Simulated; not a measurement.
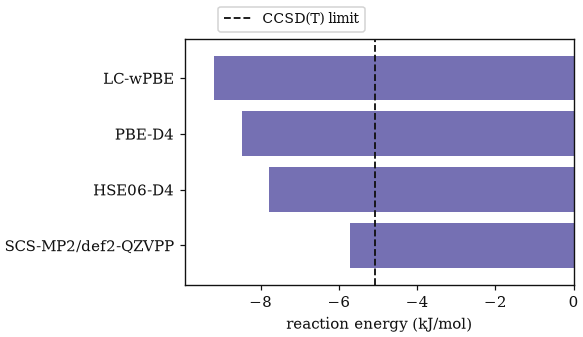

Electronic reaction energy of BNH₃Br (NBBr) + HCl (Cl) → BNH₃Cl (NBCl) + HBr (Br) (SMILES in brackets) at several levels (functionals in def2-TZVPP unless a basis is named), isolated molecules at PBE0-D4 triple-zeta geometries, minima by their frequencies, no zero-point or thermal terms. The line is frozen-core CCSD(T) at the basis limit (MP2 extrapolated from triple and quadruple zeta, plus CCSD(T) less MP2 in a smaller set). No dispersion term is added to LC-wPBE. The distance of SCS-MP2/def2-QZVPP to the limit includes basis error.

Which level comes closest to the line (CCSD(T) limit), and which misses most?

Answer. Closest SCS-MP2/def2-QZVPP (−5.7 kJ/mol), against −5.1 kJ/mol; farthest LC-wPBE (−9.2 kJ/mol).

Give the values.

Answer.
```
             level  kJ/mol  less CCSD(T) limit
           LC-wPBE    −9.2                −4.1
            PBE-D4    −8.5                −3.4
          HSE06-D4    −7.8                −2.7
SCS-MP2/def2-QZVPP    −5.7                −0.6
     CCSD(T) limit    −5.1                 0.0
```

Known limits of this run: no scalar relativity up to krypton; outer-core shells are correlated without core-valence functions, which makes the correlated values less sure.
